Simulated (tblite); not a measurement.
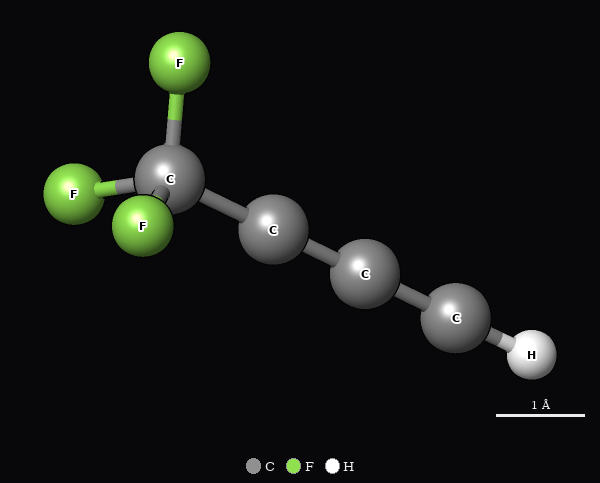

Figure 1. The structure (ball-and-stick view, seen at a tilt). Bond lengths as drawn: C–C 1.26 to 1.44 Å, C–F 1.35 Å and C–H 1.05 Å.

# Frequency calculation, with input and output: C$_{4}$HF$_{3}$

The run: frequency calculation of C$_{4}$HF$_{3}$, multiplicity 3, SMILES C#C[C]C(F)(F)F. Method and program: GFN2-xTB harmonic vibrations, gas phase (tblite 0.8.0).

### The input
```
{"job": {"kind": "ir", "xc": "GFN2-xTB", "basis": "xTB"}, "charge": 0, "multiplicity": 3}
C      2.211601     0.560254    -0.984568
C      1.107209     0.281924    -0.454928
C     -0.005869    -0.000708     0.080909
C     -1.266373    -0.320526     0.690405
F     -2.077766     0.752555     0.802004
F     -1.962032    -1.243497    -0.007072
F     -1.130838    -0.818574     1.937875
H      3.133124     0.797985    -1.424773
```

The first line tells a small driver script what to run in tblite; the rest is the geometry in Å.

Run on 1 CPU thread, shared host.

Run as:
```bash
OMP_NUM_THREADS=1 python <driver script> task.json out
```

### What the program printed
```
mode    cm-1     km/mol
  1       4.6      0.33
  2       6.2      0.33
  3     263.2     12.14
  4     263.5     12.13
  5     361.9      1.77
  6     362.0      1.75
  7     414.6     21.13
  8     414.8     21.21
  9     443.6     35.10
 10     508.3      9.19
 11     508.4      9.22
 12     717.6      1.19
 13     972.3    325.00
 14     972.5    324.85
 15    1064.0    384.71
 16    1559.7     92.59
 17    1952.7      4.69
 18    3382.7     53.52
```

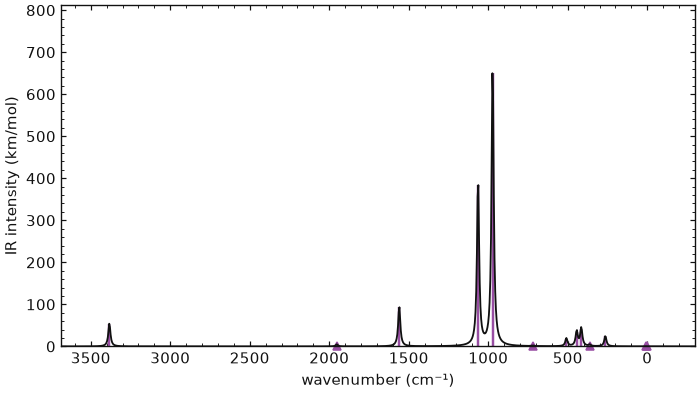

Figure 2. Harmonic infrared spectrum, unscaled: sticks (degenerate modes added up, dark ones marked on the axis) with a Lorentzian envelope of 16 cm⁻¹ full width, scaled to the tallest stick. 18 modes from 5 to 3383 cm⁻¹, none imaginary. The strongest line is at 972 cm⁻¹ (650 km/mol).

### Summary

| quantity | value |
| --- | --- |
| outcome | converged |
| total energy | −627.5823 eV |
| zero-point energy | 20.2610 kcal/mol |
| peak memory | 0.17 GiB |

Cost: the GFN2-xTB harmonic vibrations run behind this (8 atoms in its input) took 0.13 s on one thread of Arm Neoverse V1. The machine was shared, so the time is rough.
